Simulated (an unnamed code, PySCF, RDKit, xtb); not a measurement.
**Solving CH5NO3, step by step**

Given the formula CH5NO3 and nothing else, which arrangement of the atoms is the most stable in the gas at 298.15 K, and what are its properties?

The funnel: GFN2-xTB relaxations, single points with a density functional, relaxations at B3LYP-D3(BJ)/def2-SVP, harmonic vibrations, and a last energy at a higher level. All values are calculated.

4 further runs of the same task are left out: 4 set aside as unsound or not needed.

**1. Candidates**

A program enumerates the bonding patterns with one Lewis structure each (two rings at most, one unusual centre or charged pair), with their diastereomers. O–O, O–halogen and N–halogen bonds and N–N–N chains are not drawn. That gives 14 candidates.

| label | SMILES | spin |
| --- | --- | --- |
| c067 | O[NH2+][C-](O)O | singlet |
| c339 | [CH2-][N+](O)(O)O | singlet |
| c348 | C[N+]([O-])(O)O | singlet |
| c356 | O[CH-][NH+](O)O | singlet |
| c413 | ONC(O)O | singlet |
| c468 | CON(O)O | singlet |
| c561 | [O-][NH2+]OCO | singlet |
| c655 | [O-][N@H+](O)CO | singlet |
| c691 | OCONO | singlet |
| c736 | NC(O)(O)O | singlet |
| c773 | OCN(O)O | singlet |
| c823 | CO[N@H+]([O-])O | singlet |
| c888 | [O-][NH2+]C(O)O | singlet |
| c990 | NOC(O)O | singlet |

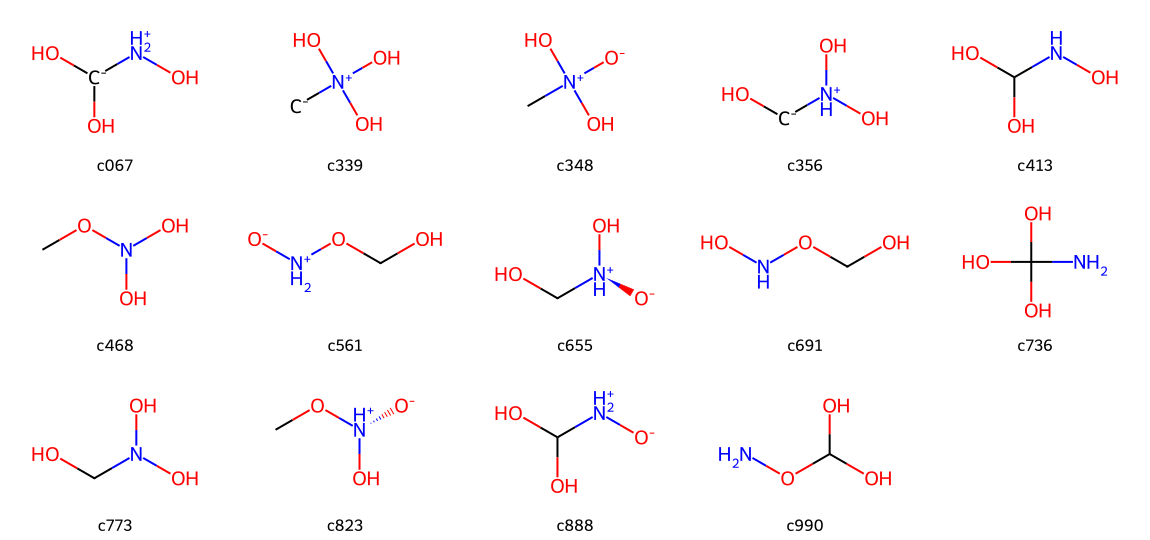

Structural formulas of the candidates.

Candidates are built by distance geometry, with a force field where one applies, in up to four conformers (letters a to d). 1 start with atoms placed at random is added, to find patterns that the rules miss.

**2. Search with GFN2-xTB**

All 37 starts are relaxed the same way. One of them, c823a (enumerated, embedded by distance geometry and MMFF94), in full:

start.xyz reads:

```xyz
10
c823a
C      0.749377    -0.350749    -1.329013
N      0.549094    -1.247231     0.835684
O      0.420190    -0.088819     0.038382
O     -0.356843    -2.112045     0.447719
O      0.185392    -0.939103     2.167225
H      0.841751     0.631303    -1.863766
H      1.752732    -0.846042    -1.368236
H      0.013979    -0.976165    -1.790687
H      1.517037    -1.618839     0.788292
H     -0.748726    -1.248907     2.029630
```

Started as:

```
xtb start.xyz --gfn 2 --opt
```

The log of the run, cut to the lines that bear on the results:

```text
* xtb version 6.7.1
[...]
          :  # basis functions                  25          :
[...]
          :  # electrons                        32          :
[...]
          :  Hamiltonian                  GFN2-xTB          :
[...]
          :  net charge                          0          :
          :  unpaired electrons                  0          :
[...]
   *** convergence criteria satisfied after 10 iterations ***
[...]
   *** GEOMETRY OPTIMIZATION CONVERGED AFTER 45 ITERATIONS ***
[...]
   *** convergence criteria satisfied after 3 iterations ***
[...]
         ::                     SUMMARY                     ::
         :::::::::::::::::::::::::::::::::::::::::::::::::::::
         :: total energy             -19.656620221185 Eh    ::
         :: gradient norm              0.000522083697 Eh/a0 ::
         :: HOMO-LUMO gap              7.652804742219 eV    ::
         ::.................................................::
         :: SCC energy               -19.763710790059 Eh    ::
         :: -> isotropic ES            0.084643183398 Eh    ::
         :: -> anisotropic ES          0.003412055228 Eh    ::
         :: -> anisotropic XC         -0.009168986064 Eh    ::
         :: -> dispersion             -0.004294557084 Eh    ::
         :: repulsion energy           0.107090568874 Eh    ::
         :: add. restraining           0.000000000000 Eh    ::
         :: total charge               0.000000000000 e     ::
         :::::::::::::::::::::::::::::::::::::::::::::::::::::
[...]
        16        2.0000           -0.4214553             -11.4684 (HOMO)
        17                         -0.1402199              -3.8156 (LUMO)
[...]
          | TOTAL ENERGY              -19.656620221185 Eh   |
          | GRADIENT NORM               0.000522083697 Eh/α |
          | HOMO-LUMO GAP               7.652804742219 eV   |
           -------------------------------------------------
[...]
```

**3. Distinct minima at GFN2-xTB**

37 of the 37 relaxations converged; 3 ended on a minimum already found. 34 distinct structures remain, the lowest 22 here:

| label | start | SMILES after | spin | energy (kcal/mol) | note |
| --- | --- | --- | --- | --- | --- |
| c736a | drawn | NC(O)(O)O | singlet | 0.0 |  |
| c067b | drawn | N=C(O)O.O | singlet | 4.5 | fell apart |
| c067a | drawn | N=C(O)O.O | singlet | 19.1 | fell apart |
| c067c | drawn | N=C(O)O.O | singlet | 19.2 | fell apart |
| c413a | drawn | ONC(O)O | singlet | 40.9 |  |
| c413b | drawn | ONC(O)O | singlet | 41.3 |  |
| c990a | drawn | NOC(O)O | singlet | 42.2 |  |
| c413c | drawn | ONC(O)O | singlet | 43.7 |  |
| c561d | drawn | NO.O=CO | singlet | 51.9 | fell apart |
| c888a | drawn | NO.O=CO | singlet | 52.4 | fell apart |
| c356b | drawn | O.[H]/[O+]=C\N[O-] | singlet | 58.6 | fell apart |
| c356d | drawn | O.[H]/[O+]=C\N[O-] | singlet | 62.0 | fell apart |
| c356a | drawn | [OH2].[O][NH][CH][OH] ‡ | singlet | 63.4 | fell apart |
| c773a | drawn | OCN(O)O | singlet | 64.1 |  |
| c691c | drawn | OCONO | singlet | 70.9 |  |
| c691b | drawn | OCONO | singlet | 71.0 |  |
| c691a | drawn | OCONO | singlet | 71.9 |  |
| c773b | drawn | OCN(O)O | singlet | 72.6 |  |
| c691d | drawn | OCONO | singlet | 74.3 |  |
| c468c | drawn | CON(O)O | singlet | 86.6 |  |
| c655a | drawn | [O-][N@H+](O)CO | singlet | 86.7 |  |
| c655b | drawn | [O-][N@H+](O)CO | singlet | 86.8 |  |

‡ marks the bonded skeleton alone, with all bonds drawn single: no Lewis structure was assigned that passes a check against the bond lengths.

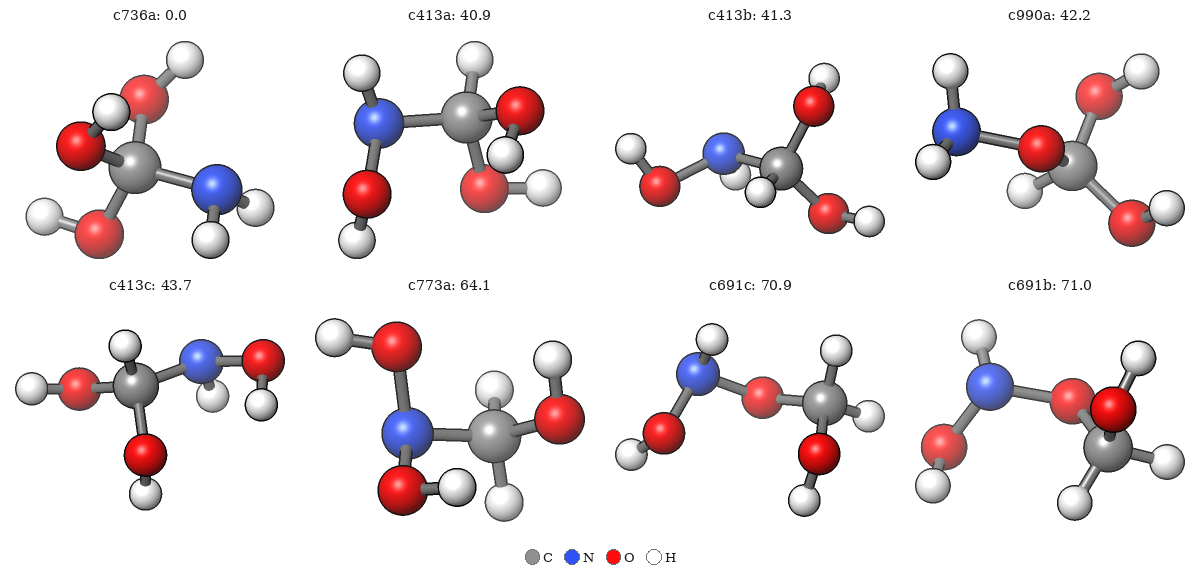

The 8 lowest minima that did not fall apart, with their GFN2-xTB energies in kcal/mol.

**4. Single points on the low minima**

A choice of the minima (the low ones first, few conformers of a pattern, up to a cap) and the lowest that fell apart get a single point at r2SCAN-D4/def2-SVP on the tight-binding geometry, and one at HF/STO-3G for comparison. The lowest singlets are also tried as triplets at the same geometry (label ending in t). The first, c736a:

input.yaml reads:

```yaml
basis:
  gaussian:
    orbitals: def2-SVP
crystal:
  periodic: [false, false, false]
  atoms:
    - symbol: C
      position_ang: [0.673022, -0.835152, 0.138041]
    - symbol: N
      position_ang: [-0.354692, -0.854072, -0.863161]
    - symbol: O
      position_ang: [1.405538, -2.018597, 0.061875]
    - symbol: O
      position_ang: [1.535640, 0.217107, -0.046452]
    - symbol: O
      position_ang: [0.085425, -0.700175, 1.394559]
    - symbol: H
      position_ang: [0.074216, -0.911885, -1.779963]
    - symbol: H
      position_ang: [-0.878193, 0.012997, -0.820728]
    - symbol: H
      position_ang: [0.809922, -2.755529, -0.109951]
    - symbol: H
      position_ang: [2.202910, 0.191673, 0.648959]
    - symbol: H
      position_ang: [-0.701433, -1.254300, 1.443711]
hamiltonian:
  xc: {name: r2SCAN}
  dispersion: d4
scf:
  lower_state_search: "off"
```

Started as:

```
dft run input.yaml --threads 2 --pin off --max-ram 4350MiB --events-out events.jsonl --progress --plain --runs-dir runs
```

The log of the run, cut to the lines that bear on the results:

```text
Warning: RAYON_NUM_THREADS=2 ignored (pool sized by the plan → 2); use --threads N
Functional definition: r2SCAN
  name "r2SCAN"
[...]
1049 factors; their error is unknown
[...]
mean field -8738.73834837 eV, -321.1427109730 hartree, gradient 3.2e-6 eV, S^2 0.000000; 0 other end points of the search recorded, 0 dependent functions left out
reference -8738.73835638 eV, -321.1427112674 hartree; 21, 21 occupied and 74, 74 virtual orbitals, 1049 factors
Total energy: -8738.77663051 eV, -321.1441178158 hartree
Checks for a lower state left out: stability, starts, cluster_reference, orbital_swaps, neighbouring_geometries, increment
```

Run time: 2.5 s. Hardware: 2 threads of Intel Xeon at 2.50GHz (Skylake/Cascade Lake), shared host.

Relative energies in kcal/mol, each column from its lowest structure that stays in one piece:

| label | SMILES | spin | GFN2-xTB | HF/STO-3G | r2SCAN-D4/def2-SVP |
| --- | --- | --- | --- | --- | --- |
| c067b | N=C(O)O.O | singlet | 4.5 | 27.0 | -5.3 |
| c736a | NC(O)(O)O | singlet | 0.0 | 0.0 | 0.0 |
| c413a | ONC(O)O | singlet | 40.9 | 26.1 | 47.8 |
| c990a | NOC(O)O | singlet | 42.2 | 23.0 | 51.2 |
| c413b | ONC(O)O | singlet | 41.3 | 27.9 | 52.7 |
| c736at | NC(O)(O)O | triplet | – | – | 168.8 |
| c413at | ONC(O)O | triplet | – | – | 183.8 |
| c990at | NOC(O)O | triplet | – | – | 197.1 |

**5. Relaxing the best candidates**

3 candidates are relaxed at B3LYP-D3(BJ)/def2-SVP (chosen among the lowest in one piece). The first, c736a:

input.yaml reads:

```yaml
crystal:
  periodic: [false, false, false]
  atoms:
    - {symbol: C, position_ang: [0.673022, -0.835152, 0.138041]}
    - {symbol: "N", position_ang: [-0.354692, -0.854072, -0.863161]}
    - {symbol: O, position_ang: [1.405538, -2.018597, 0.061875]}
    - {symbol: O, position_ang: [1.535640, 0.217107, -0.046452]}
    - {symbol: O, position_ang: [0.085425, -0.700175, 1.394559]}
    - {symbol: H, position_ang: [0.074216, -0.911885, -1.779963]}
    - {symbol: H, position_ang: [-0.878193, 0.012997, -0.820728]}
    - {symbol: H, position_ang: [0.809922, -2.755529, -0.109951]}
    - {symbol: H, position_ang: [2.202910, 0.191673, 0.648959]}
    - {symbol: H, position_ang: [-0.701433, -1.254300, 1.443711]}
basis:
  gaussian:
    orbitals: def2-SVP
scf:
  lower_state_search: "off"
relax:
  f_tol: 0.003
hamiltonian:
  xc: {name: B3LYP}
  dispersion: d3bj
```

Started as:

```
dft run input.yaml --threads 2 --pin off --max-ram 4350MiB --events-out events.jsonl --progress --plain --runs-dir runs
```

The log of the run, cut to the lines that bear on the results:

```text
Warning: RAYON_NUM_THREADS=2 ignored (pool sized by the plan → 2); use --threads N
[...]
Functional definition: B3LYP
  name "B3LYP"
[...]
1029 factors; integrals over basis functions are off by at most 3.6e-4 eV
[...]
mean field -8743.10664964 eV, -321.3032430839 hartree, gradient 6.9e-6 eV, S^2 0.000000; 0 other end points of the search recorded, 0 dependent functions left out
[...]
Atom 6 at    -0.989090    -0.145888    -0.869672 Å, force    -0.000459     0.000356     0.000160 eV/Å
Atom 7 at     0.730454    -2.692910    -0.283923 Å, force     0.000176     0.000095     0.000174 eV/Å
Atom 8 at     2.152965     0.158384     0.691066 Å, force     0.000185    -0.000057     0.000089 eV/Å
Atom 9 at    -0.315470    -1.349405     1.721441 Å, force    -0.000134    -0.000357     0.000306 eV/Å
Dipole moment:    -0.140798    -0.177673    -0.064680 e Å
Checks for a lower state left out: stability, starts, cluster_reference, orbital_swaps, neighbouring_geometries, increment
```

Run time: 71 s. Hardware: 2 threads of Intel Xeon at 2.50GHz (Skylake/Cascade Lake), shared host.

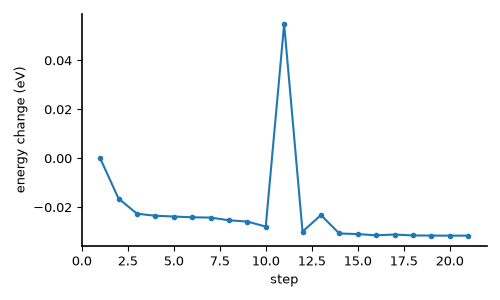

Energy along the run, all evaluated steps.

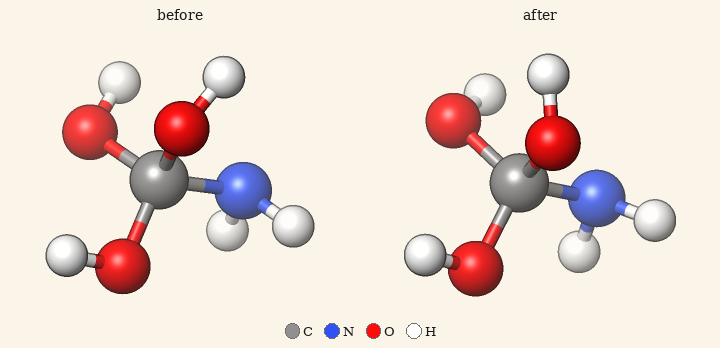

Before and after, at one scale.

After the run. Bond lengths: C1–N2 1.438 Å, C1–O3 1.404 Å, C1–O4 1.386 Å, C1–O5 1.399 Å, N2–H6 1.021 Å, N2–H7 1.019 Å, O3–H8 0.967 Å, O4–H9 0.968 Å, O5–H10 0.966 Å. Some angles: N2–C1–O3 109.1°, N2–C1–O4 110.1°, N2–C1–O5 110.3°, O3–C1–O4 110.0°, O3–C1–O5 109.3°, O4–C1–O5 108.0°, C1–N2–H6 109.3°, C1–N2–H7 108.8°, C1–O3–H8 105.7°, C1–O4–H9 107.3°.

**6. The relaxed candidates**

| label | spin | r2SCAN-D4/def2-SVP (kcal/mol) | B3LYP-D3(BJ)/def2-SVP, relaxed (kcal/mol) | time |
| --- | --- | --- | --- | --- |
| c736a | singlet | 0.0 | 0.0 | 71 s |
| c413a | singlet | 47.8 | 45.3 | 31 s |
| c990a | singlet | 51.2 | 45.9 | 76 s |

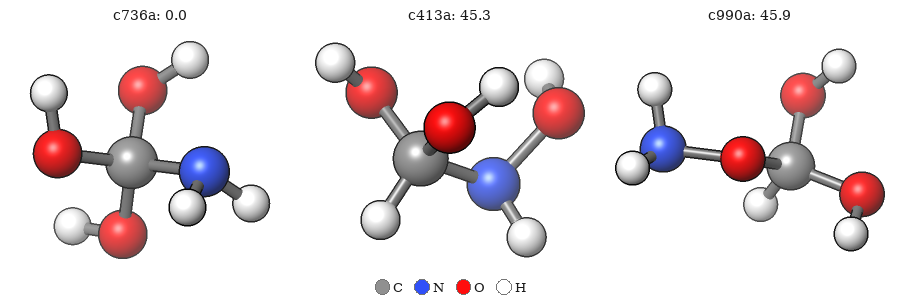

The relaxed structures, with energies at B3LYP-D3(BJ)/def2-SVP in kcal/mol.

**7. Vibrations and thermal terms**

The lowest few in one piece go on as finalists. Harmonic vibrations at B3LYP-D3(BJ)/def2-SVP test each finalist and give the zero-point energy and the thermal terms. The first, c736a:

input.yaml reads:

```yaml
crystal:
  periodic: [false, false, false]
  atoms:
    - {symbol: C, position_ang: [0.616521, -0.833559, 0.130764]}
    - {symbol: "N", position_ang: [-0.296843, -0.885294, -0.979072]}
    - {symbol: O, position_ang: [1.231955, -2.086844, 0.278705]}
    - {symbol: O, position_ang: [1.576080, 0.142445, -0.086567]}
    - {symbol: O, position_ang: [-0.067735, -0.511895, 1.308209]}
    - {symbol: H, position_ang: [0.213518, -0.702966, -1.844061]}
    - {symbol: H, position_ang: [-0.989090, -0.145888, -0.869672]}
    - {symbol: H, position_ang: [0.730454, -2.692910, -0.283923]}
    - {symbol: H, position_ang: [2.152965, 0.158384, 0.691066]}
    - {symbol: H, position_ang: [-0.315470, -1.349405, 1.721441]}
basis:
  gaussian:
    orbitals: def2-SVP
magnetization:
  spin_polarized: false
  initial_magnetization: 0
hamiltonian:
  xc: {name: B3LYP}
  dispersion: d3bj
scf:
  lower_state_search: off
phonons: {}
```

Started as:

```
dft run input.yaml --threads 2 --pin off --max-ram 4350MiB --events-out events.jsonl --progress --plain --runs-dir runs
```

The log of the run, cut to the lines that bear on the results:

```text
Warning: RAYON_NUM_THREADS=2 ignored (pool sized by the plan → 2); use --threads N
[... 2 set-up lines as earlier in the session ...]
[...]
1033 factors; integrals over basis functions are off by at most 3.0e-4 eV
[...]
mean field -8743.13883257 eV, -321.3044257845 hartree, gradient 5.0e-6 eV, S^2 0.000000; 0 other end points of the search recorded, 0 dependent functions left out
[...]
Atom 9 at    -0.315470    -1.349405     1.721441 Å, force    -0.000117    -0.000382     0.000304 eV/Å
Dipole moment:    -0.140799    -0.177673    -0.064678 e Å
Vibrations: 95.90 218.76 277.13 371.90 447.47 469.77 572.41 581.09 600.11 870.21 891.55 1031.88 1063.78 1086.95 1227.64 1330.29 1381.14 1438.44 1618.61 3508.71 3594.25 3800.98 3814.63 3833.17 cm⁻¹, zero-point energy 2.115592 eV
Checks for a lower state left out: stability, starts, cluster_reference, orbital_swaps, neighbouring_geometries, increment
```

Run time: 3.4 min. Hardware: 2 threads of Intel Xeon at 2.50GHz (Skylake/Cascade Lake), shared host.

**8. Thermal terms of the finalists**

At 298.15 K and 1 atm, ideal gas, rigid rotor and harmonic oscillator:

| label | SMILES | spin | point group | lowest mode (cm⁻¹) | zero-point (kcal/mol) | G − E (kcal/mol) |
| --- | --- | --- | --- | --- | --- | --- |
| c736a | NC(O)(O)O | singlet | C1 | 96 | 48.8 | 30.2 |
| c413a | ONC(O)O | singlet | C1 | 155 | 49.7 | 31.5 |
| c990a | NOC(O)O | singlet | C1 | 125 | 49.2 | 30.5 |

Chiral structures get −RT ln 2 for their mirror image.

**9. Last filter: a higher level**

Single points at CCSD(T)/def2-SVP + MP2/def2-TZVPP - MP2/def2-SVP on the refined geometries decide the order.

c736a, CCSD(T)/def2-SVP:

Changes to input.yaml since step 7:

```diff
@@ -16,10 +16,4 @@
     orbitals: def2-SVP
-magnetization:
-  spin_polarized: false
-  initial_magnetization: 0
-hamiltonian:
-  xc: {name: B3LYP}
-  dispersion: d3bj
-scf:
-  lower_state_search: off
-phonons: {}
+correlation:
+  method: ccsd_t
+  frozen_orbitals: {C: 1, H: 0, "N": 1, O: 1}
```

Started as:

```
dft run input.yaml --threads 2 --pin off --max-ram 4350MiB --events-out events.jsonl --progress --plain --runs-dir runs
```

The log of the run, cut to the lines that bear on the results:

```text
Warning: RAYON_NUM_THREADS=2 ignored (pool sized by the plan → 2); use --threads N
Functional definition: HF
  name "HF"
[...]
937 factors; integrals over basis functions are off by at most 1.2e-3 eV
[...]
mean field -8696.30621825 eV, -319.5833589525 hartree, gradient 2.3e-6 eV, S^2 0.000000; 0 other end points of the search recorded, 0 dependent functions left out
5 core orbitals not correlated: weight in the atoms' cores, before any rotation towards them, 1.000 or more for the frozen orbitals, at most 0.000 for the correlated occupied ones
reference -8696.30621825 eV, -319.5833589525 hartree; 16, 16 occupied and 74, 74 virtual orbitals, 937 factors
second order -23.52376884 eV of doubles, -0.00000000 eV of singles
cycle   1  -23.73786554 eV  change   -2.1e-1 eV  update   9.1e-2
[...]
cycle   9  -24.33830590 eV  change    3.5e-6 eV  update   9.0e-6
perturbative correction -0.59495349 eV, -0.0218641373 hartree
Total energy: -8721.23947763 eV, -320.4996393344 hartree
```

It took 14 s on 2 threads of Intel Xeon at 2.50GHz (Skylake/Cascade Lake), shared host.

**10. c736a at MP2/def2-TZVPP**

Changes to input.yaml since step 9:

```diff
@@ -1 +1,3 @@
+basis:
+  gaussian: {orbitals: def2-TZVPP}
 crystal:
@@ -4,3 +6,3 @@
     - {symbol: C, position_ang: [0.616521, -0.833559, 0.130764]}
-    - {symbol: "N", position_ang: [-0.296843, -0.885294, -0.979072]}
+    - {symbol: N, position_ang: [-0.296843, -0.885294, -0.979072]}
     - {symbol: O, position_ang: [1.231955, -2.086844, 0.278705]}
@@ -13,7 +15,3 @@
     - {symbol: H, position_ang: [-0.315470, -1.349405, 1.721441]}
-basis:
-  gaussian:
-    orbitals: def2-SVP
-correlation:
-  method: ccsd_t
-  frozen_orbitals: {C: 1, H: 0, "N": 1, O: 1}
+total_charge: 0
+correlation: {method: mp2, frozen_orbitals: {C: 1, H: 0, "N": 1, O: 1}}
```

Started as:

```
dft run input.yaml --threads 2 --pin off --max-ram 4350MiB --events-out events.jsonl --progress --plain --runs-dir runs
```

The log of the run, cut to the lines that bear on the results:

```text
Warning: RAYON_NUM_THREADS=2 ignored (pool sized by the plan → 2); use --threads N
[... 2 set-up lines as earlier in the session ...]
[...]
1410 factors; integrals over basis functions are off by at most 8.5e-4 eV
[...]
mean field -8706.87848715 eV, -319.9718826684 hartree, gradient 2.0e-6 eV, S^2 0.000000; 0 other end points of the search recorded, 0 dependent functions left out
5 core orbitals not correlated: weight in the atoms' cores, before any rotation towards them, 1.000 or more for the frozen orbitals, at most 0.000 for the correlated occupied ones
reference -8706.87848715 eV, -319.9718826684 hartree; 16, 16 occupied and 204, 204 virtual orbitals, 1410 factors
second order -29.95512578 eV of doubles, -0.00000000 eV of singles
Total energy: -8736.83361292 eV, -321.0727132365 hartree
```

It took 9.3 s on 2 threads of Intel Xeon at 2.50GHz (Skylake/Cascade Lake), shared host.

**11. c413a at CCSD(T)/def2-SVP**

input.yaml reads:

```yaml
crystal:
  periodic: [false, false, false]
  atoms:
    - {symbol: C, position_ang: [0.577880, -1.484339, 0.282214]}
    - {symbol: "N", position_ang: [0.396631, -1.081869, -1.097293]}
    - {symbol: O, position_ang: [0.368491, 0.349541, -1.126446]}
    - {symbol: O, position_ang: [1.595680, -0.790795, 0.936319]}
    - {symbol: O, position_ang: [-0.656458, -1.284428, 0.910631]}
    - {symbol: H, position_ang: [-0.579825, 0.541848, -1.141584]}
    - {symbol: H, position_ang: [1.245742, -1.315436, -1.613421]}
    - {symbol: H, position_ang: [0.874104, -2.551549, 0.270855]}
    - {symbol: H, position_ang: [1.459617, 0.139493, 0.682492]}
    - {symbol: H, position_ang: [-0.479960, -1.284824, 1.861156]}
basis:
  gaussian: {orbitals: def2-SVP}
correlation: {method: ccsd_t, frozen_orbitals: {C: 1, H: 0, "N": 1, O: 1}}
```

Started as:

```
dft run input.yaml --threads 2 --pin off --max-ram 4350MiB --events-out events.jsonl --progress --plain --runs-dir runs
```

The log of the run, cut to the lines that bear on the results:

```text
Warning: RAYON_NUM_THREADS=2 ignored (pool sized by the plan → 2); use --threads N
[... 2 set-up lines as earlier in the session ...]
[...]
937 factors; integrals over basis functions are off by at most 1.5e-3 eV
[...]
mean field -8694.10496687 eV, -319.5024644565 hartree, gradient 1.5e-6 eV, S^2 0.000000; 0 other end points of the search recorded, 0 dependent functions left out
5 core orbitals not correlated: weight in the atoms' cores, before any rotation towards them, 1.000 or more for the frozen orbitals, at most 0.000 for the correlated occupied ones
reference -8694.10496687 eV, -319.5024644565 hartree; 16, 16 occupied and 74, 74 virtual orbitals, 937 factors
second order -23.59029887 eV of doubles, -0.00000000 eV of singles
cycle   1  -23.83827307 eV  change   -2.5e-1 eV  update   9.4e-2
[...]
cycle   9  -24.49071402 eV  change   -9.1e-6 eV  update   1.9e-5
perturbative correction -0.61839599 eV, -0.0227256333 hartree
Total energy: -8719.21407687 eV, -320.4252072295 hartree
```

Wall time 13 s (2 threads of Intel Xeon at 2.50GHz (Skylake/Cascade Lake), shared host).

(Continued in part 2 of 2.)
